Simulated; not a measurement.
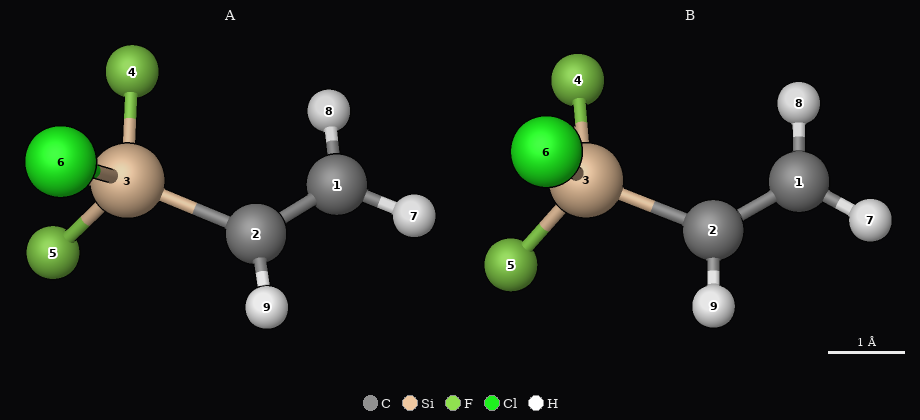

Two geometries of C$_{2}$H$_{3}$ClF$_{2}$Si (coarse preliminary run), drawn at one scale. One is the start of a relaxation, the other its converged end. Style: ball-and-stick. Shown at a tilt.

Method: RKS PBE-D4/def2-SVP. (force threshold 0.03 eV/Å; at most 200 steps)

Which geometry has the lower energy?

Answer. Structure A is the relaxed one. The start comes from a force field. H9 moves most after the best rigid fit: 0.38 Å. By element the largest moves are H 0.38 Å, Cl 0.37 Å, F 0.32 Å, C 0.13 Å, Si 0.06 Å. Near-neighbour distances that change, for instance: C2–H9 1.045 → 1.104 Å, C1–H8 1.063 → 1.103 Å, C2–Si3 1.805 → 1.843 Å, C1–H7 1.079 → 1.103 Å. Bond angles that change, for instance: Si3–C2–H9 111.3° → 118.9°, C2–Si3–Cl6 106.0° → 112.6°, C1–C2–Si3 127.1° → 121.4°. Among other motions, groups turn about C2–Si3 by about 20°. Over 13 accepted moves (14 points after the start) the energy falls by 24.0 kJ/mol. The largest force component goes from 2.4 to 0.021 eV/Å. The line search rejected the trial step at point 8 of the run, counted from 0. The forces were under the threshold at step 9 (counted from 0), but the run went on from there.

Cost: the run behind this (9 atoms in its input) needed 18 s (wall time) on 4 threads (processor not recorded). The program was a development build.
